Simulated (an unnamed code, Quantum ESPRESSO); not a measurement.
# Band edges of 1T-SbSeI, 1 layer under strain, part 2 of 2

Aim: band edges, gap and stiffness of 1T-SbSeI, 1 layer under biaxial strain.

Quantum ESPRESSO 7.5; plane-wave DFT, PBE, GBRV ultrasoft pseudopotentials; geometry by the unnamed code with PAW datasets.

So far: Set-up; Geometry from the unnamed code.

## Step 3: Running the series

Under ESM bc1 levels count from the vacuum, or from the mean of the two vacuum levels where the sheet has a dipole, so band edges at unlike strains can be compared.

Level of this step: plane-wave DFT, PBE, GBRV ultrasoft pseudopotentials (Quantum ESPRESSO 7.5).

run.py

```python
import json
import numpy as np
from ase import Atoms
from ase.calculators.espresso import Espresso, EspressoProfile

profile = EspressoProfile(command='mpirun -n 4 pw.x -nk 4', pseudo_dir='../pseudo')
pseudopotentials = {'I': 'i_pbe_v1.uspp.F.UPF', 'Sb': 'sb_pbe_v1.4.uspp.F.UPF', 'Se': 'se_pbe_v1.uspp.F.UPF'}
system = {'ecutwfc': 40, 'ecutrho': 200, 'occupations': 'smearing', 'smearing': 'fd', 'degauss': 0.002}


def calculator(name, kpts, **extra):
    data = dict(control=dict(tprnfor=True, verbosity='high', disk_io='none'),
                system=system | extra,
                electrons=dict(conv_thr=1e-09, mixing_beta=0.4, mixing_mode='plain',
                               electron_maxstep=100))
    return Espresso(profile=profile, directory=name, pseudopotentials=pseudopotentials, kpts=kpts, input_data=data)


def centre(atoms):
    z = atoms.positions[:, 2]
    atoms.positions[:, 2] -= (z.max() + z.min()) / 2  # ESM wants the slab about z = 0
    return atoms

sheet = Atoms(
    ['I', 'Sb', 'Se'],
    scaled_positions=[
        [0.6666666667, 0.3333333333, 0.3988499749],
        [0.0000000000, 0.0000000000, 0.5160074828],
        [0.3333333333, 0.6666666667, 0.5976429470]],
    cell=[
        [4.170845200216, 0.000000000000, 0.000000000000],
        [-2.085422600108, 3.612057898639, 0.000000000000],
        [0.000000000000, 0.000000000000, 17.999515353000]],
    pbc=True)

rows = []
for strain in [-0.03, -0.015, 0.0, 0.015, 0.03]:
    atoms = sheet.copy()
    atoms.set_cell(sheet.cell.array * [[1 + strain], [1 + strain], [1]], scale_atoms=True)
    atoms = centre(atoms)
    atoms.calc = calculator(f's{strain:+.3f}', (12, 12, 1), assume_isolated='esm', esm_bc='bc1', nbnd=18)
    energy = atoms.get_potential_energy()
    levels = np.array([atoms.calc.get_eigenvalues(kpt=i) for i in range(len(atoms.calc.get_ibz_k_points()))])
    top, bottom = levels[:, 13].max(), levels[:, 14].min()
    direct = (levels[:, 14] - levels[:, 13]).min()
    rows.append([strain, energy, top, bottom, direct])
    print(f'strain {strain:+.3f}: E = {energy:.5f} eV, valence top {top:.3f}, conduction bottom {bottom:.3f}, '
          f'gap {bottom - top:.3f}, least direct gap {direct:.3f} eV')

x, energy, top, bottom, direct = np.array(rows).T
area = np.linalg.norm(np.cross(*sheet.cell[:2]))
stiffness = np.polyfit(x, energy, 2)[0] / area * 16.0218  # C11 + C12, heights clamped
print(f'valence and conduction edges move by {np.polyfit(x, top, 1)[0]:.2f} and {np.polyfit(x, bottom, 1)[0]:.2f} eV per unit biaxial strain')
print(f'C11 + C12 with clamped heights: {stiffness:.1f} N/m')
json.dump(dict(rows=rows, stiffness=stiffness), open('result.json', 'w'))
```

Command:

```console
$ OMP_NUM_THREADS=1 python run.py
```

The program printed:

```text
strain -0.030: E = -4003.70620 eV, valence top -5.452, conduction bottom -4.100, gap 1.351, least direct gap 1.685 eV
strain -0.015: E = -4003.75203 eV, valence top -5.591, conduction bottom -4.262, gap 1.329, least direct gap 1.674 eV
strain +0.000: E = -4003.76634 eV, valence top -5.718, conduction bottom -4.414, gap 1.304, least direct gap 1.657 eV
strain +0.015: E = -4003.75261 eV, valence top -5.833, conduction bottom -4.558, gap 1.275, least direct gap 1.636 eV
strain +0.030: E = -4003.71392 eV, valence top -5.935, conduction bottom -4.692, gap 1.243, least direct gap 1.610 eV
valence and conduction edges move by -8.06 and -9.86 eV per unit biaxial strain
C11 + C12 with clamped heights: 66.5 N/m
```

The input that ASE wrote for the first run, and its log:

```
&CONTROL
   verbosity        = 'high'
   tprnfor          = .true.
   disk_io          = 'none'
   pseudo_dir       = '../pseudo'
/
&SYSTEM
   nbnd             = 18
   ecutwfc          = 40
   ecutrho          = 200
   occupations      = 'smearing'
   degauss          = 0.002
   smearing         = 'fd'
   assume_isolated  = 'esm'
   esm_bc           = 'bc1'
   ntyp             = 3
   nat              = 3
   ibrav            = 0
/
&ELECTRONS
   electron_maxstep = 100
   conv_thr         = 1e-09
   mixing_mode      = 'plain'
   mixing_beta      = 0.4
/
&IONS
/
&CELL
/
&FCP
/
&RISM
/
ATOMIC_SPECIES
I 126.90447 i_pbe_v1.uspp.F.UPF
Sb 121.76 sb_pbe_v1.4.uspp.F.UPF
Se 78.971 se_pbe_v1.uspp.F.UPF

K_POINTS automatic
12 12 1  0 0 0

CELL_PARAMETERS angstrom
4.04571984420952 0.00000000000000 0.00000000000000
-2.02285992210476 3.50369616167983 0.00000000000000
0.00000000000000 0.00000000000000 17.99951535300000

ATOMIC_POSITIONS angstrom
I 2.0228599223 1.1678987204 -1.7890885767  
Sb 0.0000000000 0.0000000000 0.3196897855  
Se -0.0000000002 2.3357974412 1.7890885767
```

```text
Program PWSCF v.7.5 starts
[citation notice left out]

     Parallel version (MPI & OpenMP), running on       4 processor cores
     Number of MPI processes:                 4
     Threads/MPI process:                     1

     MPI processes distributed on     1 nodes
[... 1 line left out ...]

Warning: card &CELL ignored
Warning: card &FCP ignored
Warning: card &RISM ignored

     Current dimensions of program PWSCF are:
     Max number of different atomic species (ntypx) = 10
     Max number of k-points (npk) =  40000
     Max angular momentum in pseudopotentials (lmaxx) =  4
     Message from routine setup:
     using ibrav=0 with symmetry is DISCOURAGED, use correct ibrav instead

     K-points division:     npool     =       4
     Subspace diagonalization in iterative solution of the eigenvalue problem:
     a serial algorithm will be used

     G-vector sticks info
     --------------------
     sticks:   dense  smooth     PW     G-vecs:    dense   smooth      PW
     Sum         805     649    199                82233    58973    9453

     Using Slab Decomposition

     bravais-lattice index     =            0
     lattice parameter (alat)  =       7.6453  a.u.
     unit-cell volume          =    1721.7879 (a.u.)^3
     number of atoms/cell      =            3
     number of atomic types    =            3
     number of electrons       =        28.00
     number of Kohn-Sham states=           18
     kinetic-energy cutoff     =      40.0000  Ry
     charge density cutoff     =     200.0000  Ry
     scf convergence threshold =      1.0E-09
     mixing beta               =       0.4000
     number of iterations used =            8  plain     mixing
     Exchange-correlation= SLA  PW   PBE  PBE
                           (   1   4   3   4   0   0   0)

     Effective Screening Medium Method
     =================================
     Boundary Conditions: Vacuum-Slab-Vacuum
     total charge in unit cell        =   0.0000
     grid points for fit at edges     =        4

[... 10 lines left out ...]
     PseudoPot. # 1 for I  read from file:
     ../pseudo/i_pbe_v1.uspp.F.UPF
     Pseudo is Ultrasoft + core correction, Zval =  7.0
     Generated by new atomic code, or converted to UPF format
     Using radial grid of  893 points,  6 beta functions with:
                l(1) =   0
                l(2) =   0
                l(3) =   1
                l(4) =   1
                l(5) =   2
                l(6) =   2
     Q(r) pseudized with  8 coefficients,  rinner =    1.500   1.500   1.500
                                                       1.500   1.500

     PseudoPot. # 2 for Sb read from file:
     ../pseudo/sb_pbe_v1.4.uspp.F.UPF
     Pseudo is Ultrasoft + core correction, Zval = 15.0
     Generated by new atomic code, or converted to UPF format
     Using radial grid of  891 points,  6 beta functions with:
                l(1) =   0
                l(2) =   0
[... 445 lines left out ...]

          k = 0.0000 0.0000 0.0000 (  7347 PWs)   bands (ev):

   -34.6626 -34.6626 -34.6586 -34.6537 -34.6537 -19.2375 -17.9812 -13.2223
    -7.8224  -7.2086  -7.2086  -6.2451  -6.2451  -6.0783  -4.1004  -3.3507
    -3.3507  -0.7644

     occupation numbers
     1.0000   1.0000   1.0000   1.0000   1.0000   1.0000   1.0000   1.0000
     1.0000   1.0000   1.0000   1.0000   1.0000   1.0000   0.0000   0.0000
     0.0000   0.0000

[... 144 lines left out ...]

     the Fermi energy is    -4.7899 ev

!    total energy              =    -294.26700373 Ry
     estimated scf accuracy    <          3.3E-10 Ry
     smearing contrib. (-TS)   =      -0.00000000 Ry
     internal energy E=F+TS    =    -294.26700373 Ry

     The total energy is F=E-TS. E is the sum of the following terms:
     one-electron contribution =     480.08657363 Ry
     hartree contribution      =    -238.71383375 Ry
     xc contribution           =    -122.13162438 Ry
     ewald contribution        =    -413.50811923 Ry

     convergence has been achieved in  17 iterations

     negative rho (up, down):  2.571E-04 0.000E+00

     Forces acting on atoms (cartesian axes, Ry/au):

     atom    1 type  1   force =     0.00000000    0.00000000   -0.01031273
     atom    2 type  2   force =     0.00000000    0.00000000   -0.00752075
     atom    3 type  3   force =     0.00000000    0.00000000    0.01785932
     The non-local contrib.  to forces
     atom    1 type  1   force =     0.00000000    0.00000000    0.12361901
     atom    2 type  2   force =     0.00000000    0.00000000    0.32385987
     atom    3 type  3   force =     0.00000000    0.00000000   -0.26998356
     The ionic contribution  to forces
     atom    1 type  1   force =    -0.00000000    0.00000000  -34.83877656
     atom    2 type  2   force =    -0.00000000    0.00000000    5.94824388
     atom    3 type  3   force =     0.00000000   -0.00000000   28.89053268
     The local contribution  to forces
     atom    1 type  1   force =    -0.00000000    0.00000000   34.72366049
     atom    2 type  2   force =     0.00000000    0.00000000   -6.27864407
     atom    3 type  3   force =     0.00000000   -0.00000000  -28.63272714
     The core correction contribution to forces
     atom    1 type  1   force =     0.00000000   -0.00000000   -0.01882594
     atom    2 type  2   force =    -0.00000000    0.00000000   -0.00094950
     atom    3 type  3   force =    -0.00000000    0.00000000    0.03006930
     The Hubbard contrib.    to forces
     atom    1 type  1   force =     0.00000000    0.00000000    0.00000000
     atom    2 type  2   force =     0.00000000    0.00000000    0.00000000
     atom    3 type  3   force =     0.00000000    0.00000000    0.00000000
     The SCF correction term to forces
     atom    1 type  1   force =     0.00000000    0.00000000    0.00001027
     atom    2 type  2   force =    -0.00000000   -0.00000000   -0.00003093
     atom    3 type  3   force =     0.00000000   -0.00000000   -0.00003196

     Total force =     0.021952     Total SCF correction =     0.000046
     Message from routine punch:
     Nothing written, as per user request (disk_io='none')

[... 1 line left out ...]

[... 1 line left out ...]

[... 1 line left out ...]

[... 3 lines left out ...]

[... 1 line left out ...]

[... 2 lines left out ...]

[... 1 line left out ...]

[... 1 line left out ...]

=------------------------------------------------------------------------------=
   JOB DONE.
=------------------------------------------------------------------------------=
```

Numbers from this step:

```
biaxial stiffness : 66.53 N/m
```

Band edge from the vacuum level against biaxial strain:

| biaxial strain (%) | valence top (eV) | conduction bottom (eV) |
| --- | --- | --- |
| -3.00 | -5.45 | -4.10 |
| -1.50 | -5.59 | -4.26 |
| 0.00 | -5.72 | -4.41 |
| 1.50 | -5.83 | -4.56 |
| 3.00 | -5.93 | -4.69 |

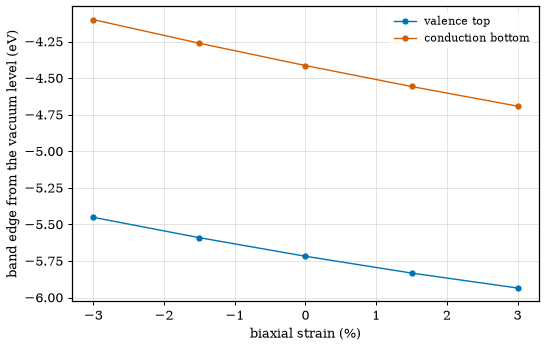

Band edge from the vacuum level against biaxial strain.

The gap by biaxial strain:

| biaxial strain (%) | on the mesh (eV) | least direct (eV) |
| --- | --- | --- |
| -3.00 | 1.35 | 1.69 |
| -1.50 | 1.33 | 1.67 |
| 0.00 | 1.30 | 1.66 |
| 1.50 | 1.28 | 1.64 |
| 3.00 | 1.24 | 1.61 |

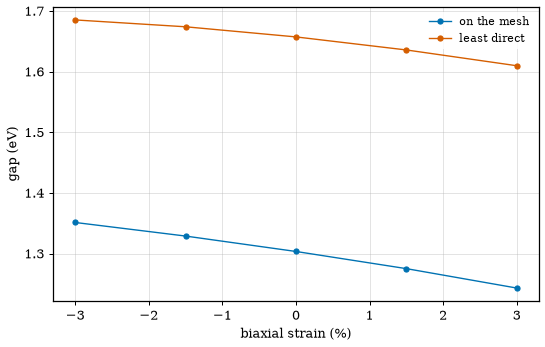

Gap against biaxial strain.

Energy over the lowest against biaxial strain:

| biaxial strain (%) | energy over the lowest (meV) |
| --- | --- |
| -3.00 | 60.1 |
| -1.50 | 14.3 |
| 0.00 | 0 |
| 1.50 | 13.7 |
| 3.00 | 52.4 |

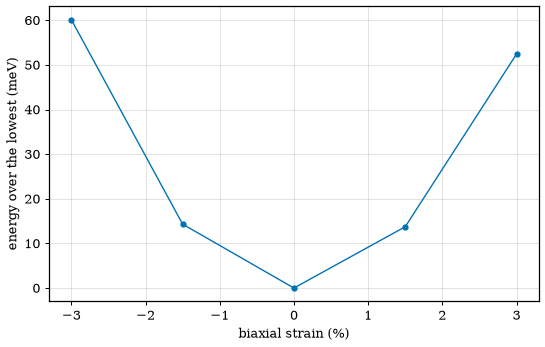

Energy over the lowest, plotted against biaxial strain.

## Step 4: The script: vdW-DF-cx, GBRV ultrasoft

Level of this step: plane-wave DFT, vdW-DF-cx, GBRV ultrasoft pseudopotentials made under PBE (Quantum ESPRESSO 7.5). input_dft overrides the functional of the files.

run.py is the input of step 3 with these lines changed:

```diff
@@ -7,3 +7,3 @@
 pseudopotentials = {'I': 'i_pbe_v1.uspp.F.UPF', 'Sb': 'sb_pbe_v1.4.uspp.F.UPF', 'Se': 'se_pbe_v1.uspp.F.UPF'}
-system = {'ecutwfc': 40, 'ecutrho': 200, 'occupations': 'smearing', 'smearing': 'fd', 'degauss': 0.002}
+system = {'ecutwfc': 40, 'ecutrho': 200, 'input_dft': 'vdw-df-cx', 'occupations': 'smearing', 'smearing': 'fd', 'degauss': 0.002}
```

Command:

```console
$ OMP_NUM_THREADS=1 python run.py
```

The program printed:

```text
strain -0.030: E = -3993.20464 eV, valence top -5.585, conduction bottom -4.238, gap 1.347, least direct gap 1.674 eV
strain -0.015: E = -3993.21728 eV, valence top -5.720, conduction bottom -4.396, gap 1.324, least direct gap 1.662 eV
strain +0.000: E = -3993.19991 eV, valence top -5.842, conduction bottom -4.544, gap 1.298, least direct gap 1.645 eV
strain +0.015: E = -3993.15636 eV, valence top -5.953, conduction bottom -4.684, gap 1.269, least direct gap 1.623 eV
strain +0.030: E = -3993.08881 eV, valence top -6.051, conduction bottom -4.815, gap 1.236, least direct gap 1.597 eV
valence and conduction edges move by -7.76 and -9.61 eV per unit biaxial strain
C11 + C12 with clamped heights: 63.0 N/m
```

This step gave:

- biaxial stiffness: 62.99 N/m

Table of band edge from the vacuum level by biaxial strain:

| biaxial strain (%) | valence top (eV) | conduction bottom (eV) |
| --- | --- | --- |
| -3.00 | -5.59 | -4.24 |
| -1.50 | -5.72 | -4.40 |
| 0.00 | -5.84 | -4.54 |
| 1.50 | -5.95 | -4.68 |
| 3.00 | -6.05 | -4.81 |

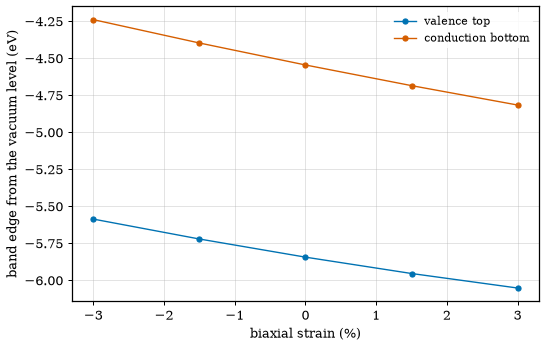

Band edge from the vacuum level, plotted against biaxial strain.

Gap against biaxial strain:

| biaxial strain (%) | on the mesh (eV) | least direct (eV) |
| --- | --- | --- |
| -3.00 | 1.35 | 1.67 |
| -1.50 | 1.32 | 1.66 |
| 0.00 | 1.30 | 1.65 |
| 1.50 | 1.27 | 1.62 |
| 3.00 | 1.24 | 1.60 |

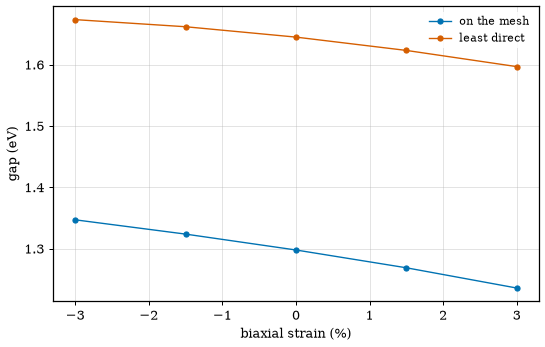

Gap against biaxial strain.

The energy over the lowest by biaxial strain:

| biaxial strain (%) | energy over the lowest (meV) |
| --- | --- |
| -3.00 | 12.6 |
| -1.50 | 0 |
| 0.00 | 17.4 |
| 1.50 | 60.9 |
| 3.00 | 128 |

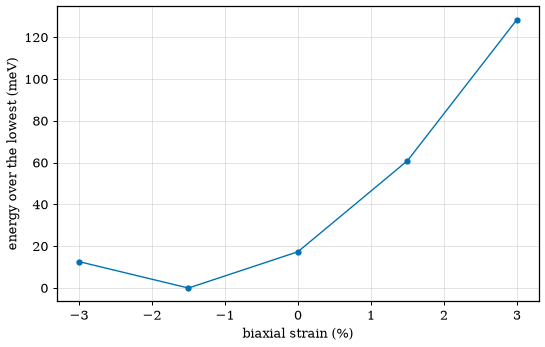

Energy over the lowest, plotted against biaxial strain.

## Step 5: A check by hand

Under equal strain ε in the plane, E = A (C11 + C12) ε². From the points at ±1.5 %: d²E/dε² = (14.31 + 13.73 − 2 × 0.00) meV / 0.015² = 125 eV, and 125/(2 × 15.065 Å²) × 16.02 = 66 N/m.

## Step 6: Outcome

| Item | Value |
| --- | --- |
| C11 + C12, heights clamped, PBE, GBRV ultrasoft | 67 N/m |
| gap on the mesh at zero strain, PBE, GBRV ultrasoft | 1.30 eV |
| valence top below the vacuum at zero strain, PBE, GBRV ultrasoft | 5.72 eV |
| shift of the valence top per unit biaxial strain, PBE, GBRV ultrasoft | -8.1 eV |
| shift of the conduction bottom per unit biaxial strain, PBE, GBRV ultrasoft | -9.9 eV |
| C11 + C12, heights clamped, vdW-DF-cx, GBRV ultrasoft (made under PBE) | 63 N/m |
| gap on the mesh at zero strain, vdW-DF-cx, GBRV ultrasoft (made under PBE) | 1.30 eV |
| valence top below the vacuum at zero strain, vdW-DF-cx, GBRV ultrasoft (made under PBE) | 5.84 eV |
| shift of the valence top per unit biaxial strain, vdW-DF-cx, GBRV ultrasoft (made under PBE) | -7.8 eV |
| shift of the conduction bottom per unit biaxial strain, vdW-DF-cx, GBRV ultrasoft (made under PBE) | -9.6 eV |

**Reading.** The sheet's biaxial stiffness comes to 67 N/m and its gap at zero strain to 1.30 eV (PBE, GBRV ultrasoft). From −3 % to +3 % the gap on the mesh goes from 1.35 to 1.24 eV; it is indirect at every strain. Heights are clamped under strain, which makes a sheet with several atomic planes too stiff. Zero strain is the PBE cell; under vdW-DF-cx the energy is lowest near -1.6 %, so its stiffness is taken away from its own minimum. Semilocal gaps are too small. Spin-orbit coupling is left out; depending on the atoms that carry the levels of interest, it can split and shift them by tens to hundreds of meV.

[Logs are printed without paths, hosts, clocks, repeated set-up lines and the standing remarks that a program may print on its own settings, such as how far it seeks lower states.]

[Hosts, paths, dates, database ids (printed as entryN), source tags and the programs' standing remarks are cut or masked in the printed files.]

[Maps of the electrostatic potential energy from the unnamed code leave out the sawtooth potential of an applied field or a dipole correction, so their vacuum need not be flat; planar profiles and work functions include it.]
